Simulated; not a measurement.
Run report: WH$_{3}$Cl$_{4}$OF, geometry relaxation (part 2 of 2)

WH$_{3}$Cl$_{4}$OF; RKS PBE/def2-SVP. The input holds or restrains some coordinates. It belongs to a series of runs on one base structure; here: pulled along the bonds that form and break, towards end A.

Geometry of the input (Å):
```
W  0.0000  0.0000  0.0000
O  0.0000  0.0000  2.2900
H  -0.9095  -0.2814  2.6271
Cl 2.3900  0.0000  0.0000
Cl 0.0000  2.3900  0.0000
Cl -2.3900  0.0000  0.0000
Cl 0.0000  -2.3900  0.0000
H  0.0000  0.0000  -1.7200
F  1.4129  1.4719  0.6779
H  0.9245  0.9631  1.8084
```

Trajectory as extended XYZ, continued
```
10
Properties=species:S:1:pos:R:3:forces:R:3 step=5 energy=-56688.97556
W    -0.1200   -0.1714    0.0717    2.5585   1.7097  -0.0941
O    -0.2089   -0.2420    2.0281   -0.5700   0.4568  -0.1271
H    -0.9496   -0.2601    2.6711    0.2644   0.0895   0.1967
Cl    2.2675   -0.1790   -0.1182   -1.3649  -0.6780  -0.6793
Cl   -0.1939    2.2722   -0.1393   -0.6982  -1.4272  -0.6620
Cl   -2.3966   -0.0364   -0.0233   -0.4349  -0.4033  -0.2938
Cl   -0.0249   -2.4241   -0.0505   -0.2889  -0.5499  -0.4978
H    -0.0406   -0.0159   -1.6800   -0.6716  -0.2721   0.1203
F     1.8228    1.8727    1.2014    1.4375   1.2443   1.3272
H     1.2720    1.3377    1.7224   -0.2318  -0.1698   0.7100
10
Properties=species:S:1:pos:R:3:forces:R:3 step=6 energy=-56689.88876
W    -0.0112   -0.1157    0.0867   -0.3553   0.0340  -0.0397
O    -0.2596   -0.1914    2.0162   -0.0844   0.3537  -0.2774
H    -0.9618   -0.2532    2.7028    0.1106   0.0030  -0.1891
Cl    2.2183   -0.1982   -0.1931    0.4057  -0.1909  -0.5771
Cl   -0.2007    2.1671   -0.1968   -0.0241  -0.0838  -0.4605
Cl   -2.3553   -0.0989   -0.0607   -0.2321  -0.2985  -0.1347
Cl   -0.0581   -2.4131   -0.1135   -0.0643  -0.1308  -0.2606
H    -0.1601   -0.0640   -1.6805   -0.3799  -0.2748   0.6148
F     1.9199    1.9467    1.3531    0.3679   0.2432   0.9903
H     1.2965    1.3742    1.7692    0.2560   0.3451   0.3341
10
Properties=species:S:1:pos:R:3:forces:R:3 step=7 energy=-56690.28241
W     0.0207   -0.0716    0.0906   -0.1670   0.3094  -0.4749
O    -0.2846   -0.1167    1.9870   -0.2381  -0.0236   0.4274
H    -0.9698   -0.3606    2.6705    0.3868   0.2204  -0.7031
Cl    2.2554   -0.1676   -0.3205    0.0564  -0.1426  -0.4137
Cl   -0.1445    2.1739   -0.3886    0.1046  -0.1091  -0.2610
Cl   -2.3293   -0.0993   -0.0678   -0.3887  -0.1014   0.0812
Cl   -0.0497   -2.3796   -0.0848    0.1120  -0.1285  -0.1238
H    -0.3227   -0.1506   -1.6198   -0.0667  -0.2899   0.5171
F     1.9236    1.9265    1.4667    0.4501   0.3977   0.3637
H     1.3288    1.3993    1.9502   -0.2493  -0.1325   0.5870
10
Properties=species:S:1:pos:R:3:forces:R:3 step=8 energy=-56690.54698
W     0.0368   -0.0281    0.0697   -0.0464  -0.0717   0.0588
O    -0.2675   -0.0987    1.9729   -0.2947   0.0754   0.3281
H    -0.9887   -0.3500    2.6216    0.5172   0.1775  -0.8536
Cl    2.2548   -0.1865   -0.4676   -0.0775   0.1028  -0.2312
Cl   -0.1080    2.1844   -0.5142    0.0816  -0.1226  -0.1989
Cl   -2.3498   -0.0919   -0.0174    0.0228   0.0064   0.0681
Cl   -0.0034   -2.3533   -0.1082    0.0158  -0.0476   0.0311
H    -0.3772   -0.2525   -1.5731   -0.1934  -0.0973   0.2046
F     1.9030    1.8941    1.5595    0.0644   0.0110   0.2904
H     1.3280    1.4362    2.1402   -0.0898  -0.0338   0.3026
10
Properties=species:S:1:pos:R:3:forces:R:3 step=9 energy=-56690.73143
W     0.0597   -0.0183    0.0474    0.1060  -0.0370   0.1799
O    -0.2425   -0.0661    1.9502   -0.3248  -0.0304   0.2725
H    -1.0006   -0.3588    2.5378    0.5424   0.2341  -0.8218
Cl    2.2611   -0.1537   -0.6028   -0.1925   0.0472  -0.0955
Cl   -0.0721    2.1625   -0.6485    0.0687  -0.0902  -0.0778
Cl   -2.3338   -0.0658    0.0291   -0.0542   0.0259   0.1073
Cl    0.0247   -2.3550   -0.0777    0.0746   0.0833   0.0398
H    -0.4706   -0.3059   -1.5368   -0.0985  -0.1015   0.1236
F     1.8799    1.8377    1.6556   -0.2800  -0.2138   0.4668
H     1.3220    1.4769    2.3291    0.1583   0.0824  -0.1948
10
Properties=species:S:1:pos:R:3:forces:R:3 step=10 energy=-56690.87570
W     0.0964   -0.0003    0.0230   -0.2922  -0.1731   0.3797
O    -0.2311   -0.0175    1.9217    0.2250   0.1422  -0.1669
H    -1.0571   -0.3074    2.3813    0.0982   0.0697  -0.3818
Cl    2.2387   -0.0985   -0.7923    0.0118   0.0074   0.0045
Cl   -0.0472    2.1482   -0.7568   -0.0060   0.0014  -0.0016
Cl   -2.3243   -0.0293    0.1092    0.0442  -0.0261   0.0159
Cl    0.1242   -2.3377   -0.0082    0.0405   0.0711   0.0389
H    -0.5576   -0.4058   -1.4803   -0.0102   0.0625   0.1186
F     1.8596    1.7560    1.7938    0.2127   0.0808  -0.2476
H     1.3262    1.4459    2.4920   -0.3240  -0.2360   0.2401
10
Properties=species:S:1:pos:R:3:forces:R:3 step=11 energy=-56690.91826
W     0.0949   -0.0198    0.0277    0.1402   0.0894   0.4586
O    -0.2487    0.0423    1.9278    0.0559   0.0996  -0.4398
H    -1.1474   -0.1567    2.2857    0.0093   0.0101  -0.1703
Cl    2.2313   -0.0438   -0.8117    0.0423  -0.0043  -0.0463
Cl   -0.0996    2.1345   -0.7355   -0.0126   0.0273   0.0333
Cl   -2.3241   -0.1320    0.1202   -0.0736  -0.0297   0.1400
Cl    0.2155   -2.3302   -0.0085   -0.0059  -0.0926   0.0521
H    -0.5932   -0.3905   -1.4592   -0.0537   0.0080  -0.0019
F     1.9457    1.6150    1.8183    0.1413   0.0589  -0.1222
H     1.3535    1.4347    2.5186   -0.2433  -0.1667   0.0965
10
Properties=species:S:1:pos:R:3:forces:R:3 step=12 energy=-56690.93971
W     0.1265   -0.0216    0.0295   -0.1642   0.1177   0.5356
O    -0.2975    0.0917    1.9101    0.0713   0.0436  -0.3742
H    -1.2591   -0.0879    2.1427    0.4972   0.1410  -0.2122
Cl    2.2504   -0.0059   -0.8726   -0.1010  -0.0409   0.0599
Cl   -0.1141    2.1396   -0.7233   -0.0355  -0.0884   0.0826
Cl   -2.3084   -0.1976    0.2012   -0.2001  -0.0518  -0.1589
Cl    0.2851   -2.3253    0.0373    0.0275  -0.0297  -0.0025
H    -0.6396   -0.3885   -1.4274    0.0602   0.0446   0.1110
F     2.0070    1.5512    1.8521   -0.0854  -0.0393   0.0633
H     1.3776    1.3978    2.5337   -0.0700  -0.0968  -0.1046
10
Properties=species:S:1:pos:R:3:forces:R:3 step=13 energy=-56690.95756
W     0.1282   -0.0320    0.0259   -0.0219  -0.0134   0.5562
O    -0.2798    0.1089    1.9036   -0.0919   0.1490  -0.4507
H    -1.2560    0.0131    2.1048    0.3031  -0.0447  -0.0614
Cl    2.2447   -0.0108   -0.8764   -0.0635   0.0338   0.0057
Cl   -0.1575    2.1369   -0.6752    0.0345  -0.0263   0.0110
Cl   -2.3150   -0.2572    0.1862   -0.0655  -0.0015  -0.0051
Cl    0.3044   -2.3358    0.0335   -0.0013   0.0107  -0.0054
H    -0.6424   -0.3715   -1.4282    0.0054   0.0036   0.0113
F     2.0157    1.5054    1.8640    0.1831   0.0408  -0.1661
H     1.3856    1.3967    2.5453   -0.2819  -0.1520   0.1045
10
Properties=species:S:1:pos:R:3:forces:R:3 step=14 energy=-56690.96376
W     0.1288   -0.0322    0.0353   -0.2359   0.1283   0.4252
O    -0.3202    0.1701    1.8933    0.2815  -0.0059  -0.3258
H    -1.2834    0.0362    2.0954    0.0005   0.0106  -0.0248
Cl    2.2176    0.0145   -0.9188    0.0209   0.0008   0.0049
Cl   -0.1697    2.1426   -0.6435    0.0020  -0.0085  -0.0176
Cl   -2.3217   -0.3020    0.1616    0.0427   0.0053  -0.0124
Cl    0.3343   -2.3303    0.0728    0.0204   0.0048   0.0404
H    -0.6211   -0.3736   -1.4257   -0.0033  -0.0132  -0.0354
F     2.0549    1.4530    1.8731    0.2586   0.0163  -0.2680
H     1.4084    1.3755    2.5398   -0.3874  -0.1384   0.2135
```

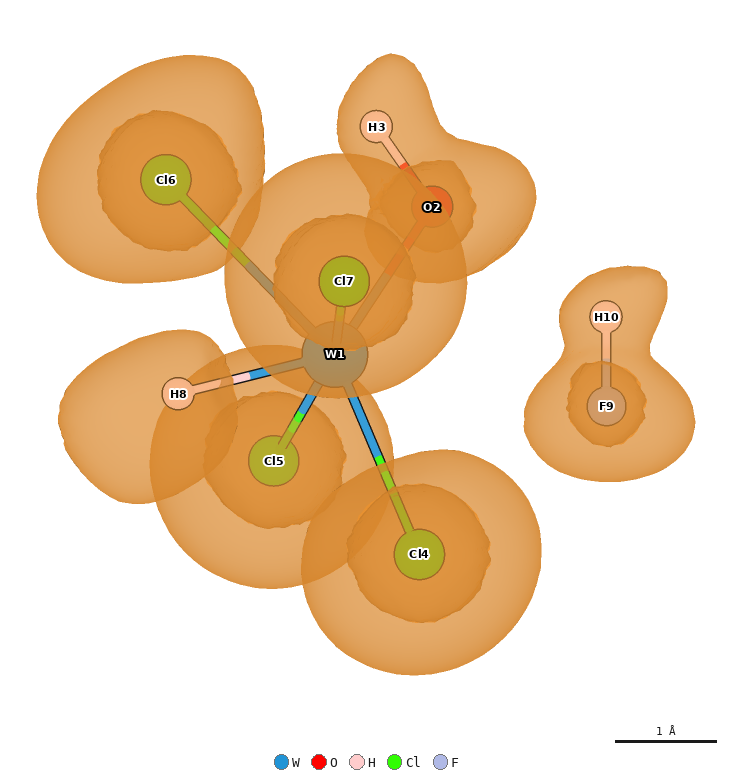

Figure 1. Isosurface of the electron localisation function at 0.75 (orange), seen at a tilt. Only the valence region is drawn (cores and ρ < 0.01 e/Å³ removed). Values along some short contacts: W1···F9 (3.05 Å): the ELF is only about 0.05 between them. W–O (1.92 Å): the ELF peaks at about 0.85 in the valence shell of O, 0.6 Å from its nucleus, and drops to about 0.25 between the two atoms.

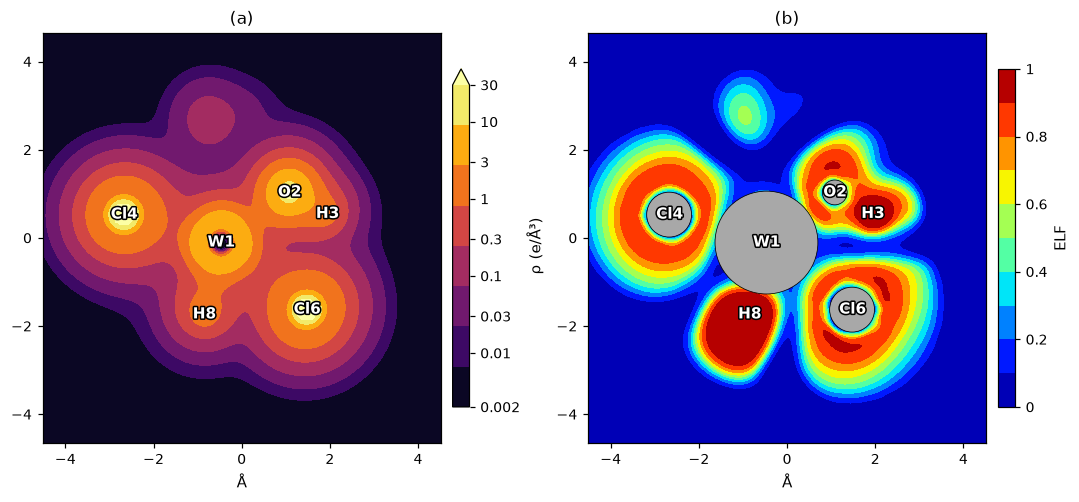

Figure 2. (a) electron density; (b) electron localisation function on the plane of atoms O2, W1 and Cl4. Grey discs, where drawn, cover atomic cores. The section cuts through W, O, H and Cl sites. W–O (1.92 Å): ρ is about 1.1 e/Å³ halfway; the ELF peaks at about 0.85 in the valence shell of O, 0.6 Å from its nucleus, and drops to about 0.25 between the two atoms. W–Cl (2.30 Å): ρ is about 0.69 e/Å³ halfway; the ELF peaks at about 0.85 in the valence shell of Cl, 0.8 Å from its nucleus, and is about 0.40 at the midpoint. W–Cl (2.47 Å): ρ is about 0.5 e/Å³ halfway; the ELF peaks at about 0.85 in the valence shell of Cl, 0.8 Å from its nucleus, and is about 0.40 at the midpoint. W–H (1.68 Å): ρ is about 1.7 e/Å³ halfway, with its minimum of 1 e/Å³ about 1.1 Å from W; the ELF climbs to about 1 towards the hydrogen.

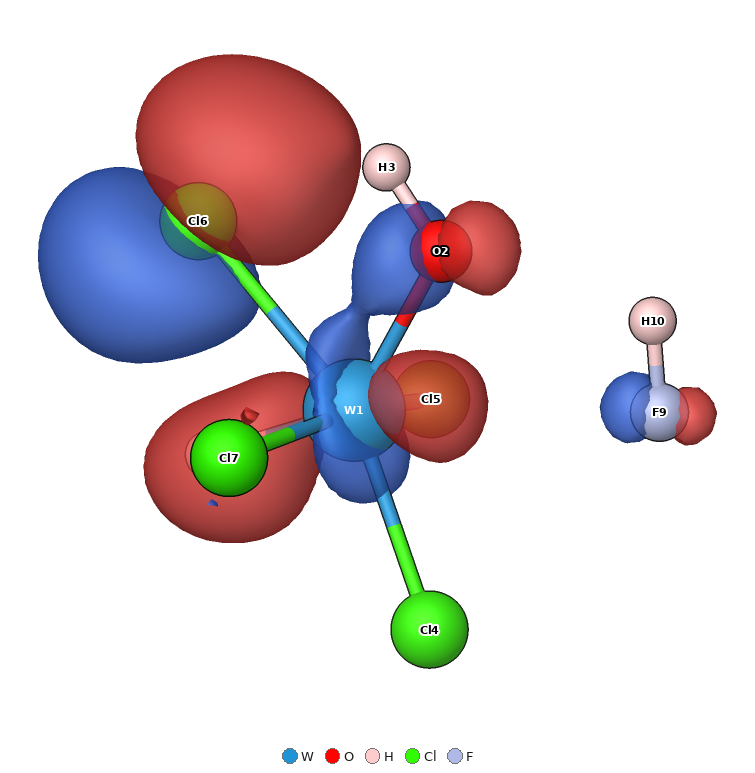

Figure 3. One frontier orbital at ±0.1 Å⁻³ᐟ² (blue and red are the two phases), seen at an oblique angle. The HOMO, at −7.16 eV.

Results in brief

```csv
quantity,value
outcome,converged under the restraints of the input
total energy,−56690.9638 eV
mean-field energy,−56690.9638 eV
"largest force (length of the vector) at the end, held atoms and coordinates included",0.503 eV/Å
hardware,"4 threads of Arm Neoverse V2, 24 GiB of memory available, shared host"
wall time,42 s (CPU time 2.6 min)
peak memory,0.26 GiB
```
